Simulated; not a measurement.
**CuNi2: properties of a relaxed candidate**

The task, for CuNi2: see whether it has a gap, which orbitals make up the states near it and how charge is shared, tighten the relaxation and test it by its phonons.

Computed with an electronic-structure code (DFT PBE, scalar-relativistic, plane waves, PAW, unless a step's input says otherwise).

1 further run of the same task is left out (set aside as unsound or not needed).

### Step 1. The structure to begin with

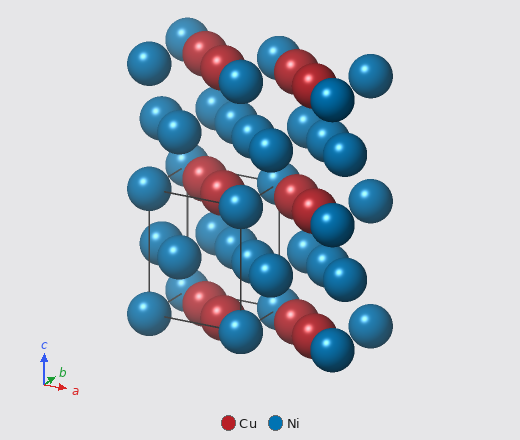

The starting structure, seen slightly off an axis (copper red, nickel blue). 2×1×2 cells are drawn. Atoms on the faces are drawn again on the opposite ones.

As a file:

```
Cu Ni
1.0
     4.33547    0.00000    0.00000
    -2.16774    3.75463    0.00000
     0.00000    0.00000    4.13708
Cu Ni
2 4
Direct
  0.66667 0.33333 0.00000
  0.33333 0.66667 0.00000
  0.00000 0.00000 0.00000
  0.00000 0.32778 0.50000
  0.67222 0.67222 0.50000
  0.32778 0.00000 0.50000
```

The cell was relaxed beforehand at this level, from a generated guess; it needn't be the stable form of this composition. At a tolerance of 0.05 Å it has space group P-62m (No. 189); it has 11.22 Å³/atom, an uncorrected energy of +0.05 eV/atom over the elements.

### Step 2. Electronic structure at the relaxed geometry

input.yaml

```yaml
crystal:
  lattice:
    - [4.3354706836, 0.0, 0.0]
    - [-2.1677353418, 3.7546277494, 0.0]
    - [0.0, 0.0, 4.13708313]
  atoms:
    - { symbol: Cu, position: [0.6666666667, 0.3333333333, 0.0] }
    - { symbol: Cu, position: [0.3333333333, 0.6666666667, 0.0] }
    - { symbol: Ni, position: [0.0, 0.0, 0.0], spin: 0.43 }
    - { symbol: Ni, position: [0.0, 0.3277794623, 0.5], spin: 0.53 }
    - { symbol: Ni, position: [0.6722205377, 0.6722205377, 0.5], spin: 0.53 }
    - { symbol: Ni, position: [0.3277794623, 0.0, 0.5], spin: 0.53 }
basis:
  ecutwfc: 420
kpoints:
  mp_grid: { grid: [12, 12, 10] }
  band_path:
    path:
      - [[0.0, 0.0, 0.0], [0.5, 0.0, 0.0], [0.33333333, 0.33333333, 0.0], [0.0, 0.0, 0.0], [0.0, 0.0, 0.5], [0.5, 0.0, 0.5], [0.33333333, 0.33333333, 0.5], [0.0, 0.0, 0.5]]
      - [[0.5, 0.0, 0.5], [0.5, 0.0, 0.0]]
      - [[0.33333333, 0.33333333, 0.5], [0.33333333, 0.33333333, 0.0]]
    npoints: 14
hamiltonian:
  xc: pbe
scf:
  occupations: { method: gaussian, width: 0.1 }
  n_extra_bands: 15
output:
  forces: true
  stress: true
  eigenvalues: true
  populations: true
  dos: { projected: true, de: 0.02, nscf_kmesh: { grid: [15, 15, 12] } }
  bader: true
magnetization:
  spin_polarized: true
checkpoint:
  read: start.run
  write: ck
  compress: false
  write_wavefunctions: false
  write_every: 100000
```

Launch:

```console
$ dft run input.yaml --threads 4 --pin off --max-ram 8192MiB --backend cpu --events-out ev --progress --plain --runs-dir out
```

What it wrote:

```text
Warning: checkpoint.read: spin seed differs: saved 26d8286be4c2…, current 5796f3e39800…; the loaded state replaces the seed-built initial guess (but the starting_ns of a DFT+U solve that opens without the state's occupation matrices), so the run may converge into the producing seed's basin, or, where the symmetry group that follows from this deck's starting moments and starting_ns does not hold the saved magnetisation, lose that magnetisation at its first build. Where atoms have moved since the state was saved, this difference can also decide whether moments are moved with them. A self-consistent run of this deck without the state starts from its starting moments and, under a DFT+U term, its starting_ns
Warning: RAYON_NUM_THREADS=4 ignored (pool sized by the plan → 4); use --threads N
scf.n_extra_bands = 15 over 55 filled bands (N_el = 110.0): the run solves 70 bands
Engine: dft, x86_64-unknown-linux-gnu
Pseudopotentials: kind: paw
Pseudopotential: Cu, paw, valence charge 19, recommended cutoff 420 eV (normal), Cu.paw
Pseudopotential: Ni, paw, valence charge 18, recommended cutoff 420 eV (normal), Ni.paw
Functional definition: PBE
  parameter kappa = 0.804
  parameter beta = 0.06672455060314922
  exchange = pbe_x(kappa = kappa, mu = beta*pi^2/3)
  correlation = pbe_c(beta = beta)
Crystal: 6 atoms, lattice volume = 67.344 Å³
Basis set: ecut = 420 eV, 1303 PW (Γ), exchange–correlation on 60×60×60 points (8 copies of the dense FFT grid, shifted against one another)
Bands: 70, of which v1, the nominal top of the filled ones, is band 55 counted from 1 (54 counted from 0)
Symmetry: 12 space group operations
Space group: P-62m (ITA 189), of the structure as read, at distance tolerance 4.1e-5 Å
Magnetic group: BNS 189.221 (UNI 1451), of the structure as read, at distance tolerance 4.1e-5 Å
k-points: 114 of 1440 (time reversal used)
Non-local potential: Cu, projectors of the file, l = 0: 3, l = 1: 2, l = 2: 3, l = 3: 1
Non-local potential: Ni, projectors of the file, l = 0: 3, l = 1: 2, l = 2: 3, l = 3: 1
PAW form: soft (Blöchl's): semilocal exchange-correlation on the pseudo side does not see the compensation charge
PAW one-centre angular grid: Cu, 590 points (default); XC on 64 Gauss nodes
PAW one-centre angular grid: Ni, 590 points (default); XC on 64 Gauss nodes
Initial density: read from a saved state, or passed on in memory by an earlier SCF of this step, an earlier step, the calling program or the single point that the run made first
Stability of the state it starts from, as read at its close in the collinear treatment: not read negative (Ritz values of 1 − χ₀K, real part plus size of imaginary part, from 0.32 to 1.0, by its mixing steps under the symmetry group of the SCF that read it); its run was given moments
Starting moments: Σ|m| = 2.02 μB on 4 of 6 sites; this step starts from the density that it was given
Initial wavefunctions: pseudopotential atomic-orbital guess
Functional: x = pbe(κ = 0.804, μ = 0.2195149727645171), c = pbe(β = 0.06672455060314922)
iter 1 solved again at ethr=7.36e-9 eV; its pass at ethr=3.10e-3 eV (dr2=8.09e-6 eV) is discarded
SCF iter   1: F=—  HF=-36608.943290 eV  |F-HF|=—  |Δ(HF+E_count)|=         —  Δρ=3.63e-7 (↑3.45e-7 ↓3.63e-7)  dr2=1.97e-10  dr2_m=2.06e-12  M=1.723 μB ∫|m|=2.035 μB  β_m=0.30  ethr=7.36e-9  ⟨swp⟩=4.0  Hψ=99434  notcnv=0
eigensolver tolerance schedule: the retry pair's looser diagonalisation over-reported the residual by 41147.22 of it (diagonalisation noise at 0.11 of the residual, at the tolerance the schedule requests for it); recorded, not acted on — ethr = c·dr2/N_el stays at c = 1.0e-1
preconditioner: auto → Kerker (q_TF=auto, 2.961 Å⁻¹)  [metal: Δε(μ)=0.001 eV  Ē_g=10.399 eV  σ=0.100 eV  W_gap=0.00  n_scr=26 (ndim 8)  ℏωp=35.6 eV  f_vac=0.000  D(μ)=9.61/eV (n_scr^D=150)]
spin=Collinear: Kerker preconditioning applied to the charge; magnetization (m = ρ↑ − ρ↓) channel mixes plain (no charge-response kernel on spin).
SCF iter   2: F=-36608.943290 eV  HF=-36608.943290 eV  |F-HF|=5.02e-10  |Δ(HF+E_count)|=   5.52e-9  Δρ=6.25e-7 (↑3.71e-7 ↓6.25e-7)  dr2=4.83e-10  dr2_m=1.27e-11  M=1.723 μB ∫|m|=2.035 μB  ethr=1.00e-12  ⟨swp⟩=7.2  Hψ=62472  notcnv=0
SCF 1 converged in 2 iterations: F = -36608.943290 eV  dr2 = 4.83e-10
NSCF: frozen V_eff on 129 k-points
NSCF: frozen V_eff on 189 k-points
SCF converged after 2 iterations
Magnetization: 1.7234 μB (55.8617 up, 54.1383 down)
Absolute magnetization: 2.0370 μB (∫|ρ↑−ρ↓|, with the PAW one-centre terms)
Spin contamination: 0.0349 ħ² per cell (⟨S²⟩ above its minimum at these occupations)
Per-site moments (μB) at R_I (Å): [(0.0070089502049752355, 1.0325226310795392), (0.007008950204975934, 1.0325226310795392), (0.39044219503071725, 1.0325226310795392), (0.48076769113732337, 1.0153191384834979), (0.4807676911373241, 1.015319138483498), (0.48076769113732354, 1.0153191384834979)]
Free energy (F): -36608.943290 eV
Harris-Foulkes:  -36608.943290 eV  (|F-HF|=5.02e-10)
Internal energy: -36608.895253 eV  (E = F + TS)
E sigma→0 (E₀):  -36608.919272 eV
Entropy (-TS):   -0.048038 eV (-8.006 meV/atom)
Fermi energy:    17.418085 eV
--- Per-component energies (eV) ---
  E_band       = -1857.054335
  E_kinetic    = 1729.749872
  E_local      = -21895.051644  (includes V_loc(G=0)·N_el)
  E_nonlocal   = 3325.568533
  E_hartree    = 9330.059035
  E_xc         = -517.897992
  E_vxc        = -667.980247  (∫ρ·V_xc dr)
  E_paw        = -9847.291901  (= ΣΔE_a)
  E_vpaw       = -3009.463609  (= ΣTr[D̂ρ^β])
  E_aug_tail   = 0.002447  (compensation charges beyond the density's cutoff)
  E_ewald      = -18734.033604
  E_smearing   = -0.048038  (= −TS)
  E_closure    = -0.000000  (closes the sum)
  Σ components = -36608.943290   (vs F -36608.943290, Δ=0.00e0)
--- Forces (eV/Å), atoms counted from 1 ---
  atom   1  Cu    -0.00000000    -0.00000000     0.00000000
  atom   2  Cu    -0.00000000     0.00000000     0.00000000
  atom   3  Ni    -0.00000000    -0.00000000     0.00000000
  atom   4  Ni     0.00045889    -0.00079483     0.00000000
  atom   5  Ni     0.00045889     0.00079483     0.00000000
  atom   6  Ni    -0.00091779    -0.00000000     0.00000000
  max |Σ_I F_I| component: 1.01e-16 eV/Å
--- Stress (GPa, compression-positive) ---
       -0.002295       0.000000       0.000000
        0.000000      -0.002295       0.000000
        0.000000       0.000000      -0.010969
  P = ⅓ Tr σ = -0.0052 GPa (-0.052 kbar)
--- Band table (eV; the first three rows and the last of 228) ---
  k-point 0 ↑: bands = ["-94.9770", "-94.9678", "-85.8211", "-85.7972", "-85.7972", "-85.6492", "-52.3664", "-52.3664", "-52.3463", "-52.3363", "-52.3179", "-52.3179", "-46.3357", "-46.2987", "-46.2987", "-46.2452", "-46.2083", "-46.1721", "-46.1721", "-46.0748", "-46.0748", "-46.0657", "-45.9810", "-45.9810", "8.4041", "12.7052", "13.7220", "13.7220", "13.8083", "13.8083", "13.8481", "14.0251", "14.1114", "14.1114", "14.6430", "14.6430", "15.0346", "15.0346", "15.0653", "15.1388", "15.3330", "15.5308", "15.5308", "15.7353", "15.7353", "15.7409", "15.7409", "16.2465", "16.6834", "16.6834", "16.7033", "16.7138", "16.7138", "16.8787", "16.9186", "16.9186", "21.5495", "21.5495", "21.9991", "22.1478", "22.1478", "22.1928", "22.4798", "28.8895", "28.8895", "29.3605", "29.6505", "29.6505", "29.7783", "31.5713"]
  k-point 1 ↑: bands = ["-94.9770", "-94.9678", "-85.8211", "-85.7972", "-85.7972", "-85.6492", "-52.3664", "-52.3664", "-52.3463", "-52.3364", "-52.3179", "-52.3179", "-46.3370", "-46.2987", "-46.2987", "-46.2452", "-46.2048", "-46.1721", "-46.1721", "-46.0758", "-46.0758", "-46.0680", "-45.9800", "-45.9800", "8.4977", "12.6522", "13.7347", "13.7347", "13.8333", "13.8333", "13.8695", "14.0343", "14.1141", "14.1141", "14.6193", "14.6193", "15.0408", "15.0430", "15.0430", "15.1194", "15.2960", "15.4867", "15.4867", "15.7204", "15.7204", "15.8096", "15.8096", "16.2678", "16.4790", "16.5916", "16.5916", "16.7554", "16.7645", "16.7645", "16.9028", "16.9028", "21.6792", "21.6792", "22.0532", "22.1689", "22.1689", "22.2351", "23.0785", "28.2936", "28.2936", "28.6074", "28.9649", "28.9649", "29.0404", "32.4891"]
  k-point 2 ↑: bands = ["-94.9770", "-94.9678", "-85.8210", "-85.7972", "-85.7972", "-85.6493", "-52.3665", "-52.3665", "-52.3462", "-52.3364", "-52.3179", "-52.3179", "-46.3403", "-46.2984", "-46.2984", "-46.2451", "-46.1953", "-46.1721", "-46.1721", "-46.0784", "-46.0784", "-46.0745", "-45.9776", "-45.9776", "8.7756", "12.4534", "13.7697", "13.7697", "13.9039", "13.9039", "13.9289", "14.0569", "14.1191", "14.1191", "14.5641", "14.5641", "14.9637", "15.0579", "15.0579", "15.0691", "15.2019", "15.4029", "15.4029", "15.7316", "15.7316", "15.7720", "15.9052", "15.9052", "16.3172", "16.4296", "16.4296", "16.8027", "16.8027", "16.8030", "16.8825", "16.8825", "22.0463", "22.0463", "22.2117", "22.2303", "22.2303", "22.3398", "24.5460", "27.2114", "27.2114", "27.4449", "27.8832", "27.8832", "27.9145", "34.0469"]
  k-point 113 ↓: bands = ["-94.9487", "-94.9487", "-85.2105", "-85.2076", "-85.2076", "-85.1695", "-52.3520", "-52.3229", "-52.3229", "-52.3118", "-52.3118", "-52.2934", "-45.7384", "-45.6769", "-45.6769", "-45.6060", "-45.6039", "-45.6039", "-45.5925", "-45.5925", "-45.5736", "-45.5639", "-45.5251", "-45.5251", "12.7202", "12.7202", "12.7668", "12.8083", "12.8990", "12.8990", "14.1933", "14.1933", "14.2792", "14.5951", "14.7475", "14.7475", "15.1615", "15.1615", "15.3474", "15.7139", "15.7337", "15.9718", "15.9718", "16.1102", "16.1850", "16.1850", "16.4959", "16.4959", "16.8514", "16.9865", "16.9865", "17.2690", "17.2690", "17.3081", "17.3956", "17.6120", "17.6120", "17.8548", "17.8633", "17.8633", "27.6865", "27.6865", "27.7882", "28.0980", "28.2278", "28.2278", "33.8269", "33.8269", "33.9078", "33.9078"]
--- Löwdin populations: 6 sites ---
  site symbol       q [e]    m [muB]
     0     Cu     18.7615     0.0164
     1     Cu     18.7615     0.0164
     2     Ni     17.8151     0.3868
     3     Ni     17.8246     0.4685
     4     Ni     17.8246     0.4685
     5     Ni     17.8246     0.4685
  spilling = 0.010801 (of n_electrons = 110.000000)
--- Bader charges: 6 sites ---
  site symbol  charge [e]  shift [e]    m [muB]
     0     Cu      0.0391     0.0005    -0.0093
     1     Cu      0.0392     0.0005    -0.0093
     2     Ni     -0.0077     0.0003     0.3728
     3     Ni     -0.0235     0.0002     0.4564
     4     Ni     -0.0235     0.0002     0.4564
     5     Ni     -0.0235     0.0002     0.4564
  estimated error of the sums over rays = 2.0e-4 e
```

Run time: 2.8 min. Hardware: 4 threads of AMD EPYC (Zen 3), shared host; peak memory 1.1 GiB.

start.run is the saved state of the run that this one goes on from.

By site:

```
atom  moment in the atom's sphere (μB)  Löwdin electrons  Bader charge (e)  Bader volume (Å³)
 Cu1                              0.01             18.76             +0.04               11.1
 Cu2                              0.01             18.76             +0.04               11.1
 Ni3                              0.39             17.81             -0.01               11.2
 Ni4                              0.48             17.82             -0.02               11.3
 Ni5                              0.48             17.82             -0.02               11.3
 Ni6                              0.48             17.82             -0.02               11.3
```

The Löwdin counts miss 1.19 of the 110 electrons, which the atomic orbitals do not span, so they are no charges.

bands.tsv at the labelled points (eV, zero at the Fermi level; the bands nearest the Fermi level):

```tsv
point	band 56 up	band 52 dn	band 53 dn	band 54 dn	band 55 dn	band 56 dn	band 57 up	band 57 dn
Γ	-0.50	-0.31	-0.22	-0.22	-0.05	-0.05	4.13	4.26
M	-0.28	-0.18	-0.14	-0.05	-0.02	0.33	1.04	1.27
K	-0.42	-0.25	-0.18	-0.18	-0.07	0.00	-0.42	0.00
Γ	-0.50	-0.31	-0.22	-0.22	-0.05	-0.05	4.13	4.26
A	-0.47	-0.26	-0.26	-0.12	0.10	0.10	5.03	5.06
L	-0.14	-0.21	-0.08	0.00	0.16	0.28	-0.07	0.33
H	-0.07	-0.15	-0.15	-0.11	-0.02	0.19	-0.07	0.19
A	-0.47	-0.26	-0.26	-0.12	0.10	0.10	5.03	5.06
L	-0.14	-0.21	-0.08	0.00	0.16	0.28	-0.07	0.33
M	-0.28	-0.18	-0.14	-0.05	-0.02	0.33	1.04	1.27
H	-0.07	-0.15	-0.15	-0.11	-0.02	0.19	-0.07	0.19
K	-0.42	-0.25	-0.18	-0.18	-0.07	0.00	-0.42	0.00
```

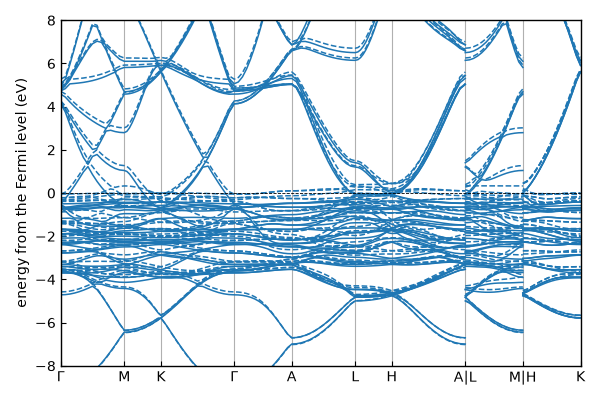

Bands along the path. Spin down is dashed. Deeper bands lie below the window drawn.

Counts of states by energy window (eV from the Fermi level), total and by projection:

```csv
from,to,total,Cu 3d,Ni 4s,Ni 3d
-8,-7,0.58,0.01,0.33,0.01
-7,-6,0.85,0.03,0.45,0.04
-6,-5,1.43,0.16,0.68,0.19
-5,-4,4.84,1.83,0.92,1.58
-4,-3,11.27,6.15,0.37,4.33
-3,-2,13.86,6.12,0.28,7.02
-2,-1,14.41,3.32,0.29,10.29
-1,0,14.49,1.89,0.22,12.10
0,1,3.58,0.20,0.38,2.53
1,2,1.86,0.10,0.42,0.65
2,3,1.54,0.06,0.34,0.33
3,4,1.41,0.04,0.29,0.21
4,5,1.04,0.02,0.16,0.11
5,6,0.72,0.01,0.17,0.06
```

Below -8 eV lie 48 or so more states.

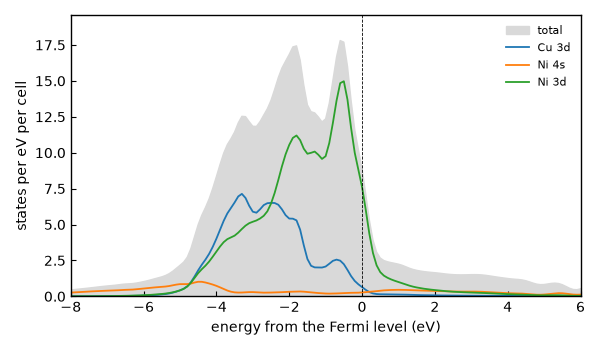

Total and projected density of states, smoothed over about 0.40 eV.

[end of part 1 of 4]
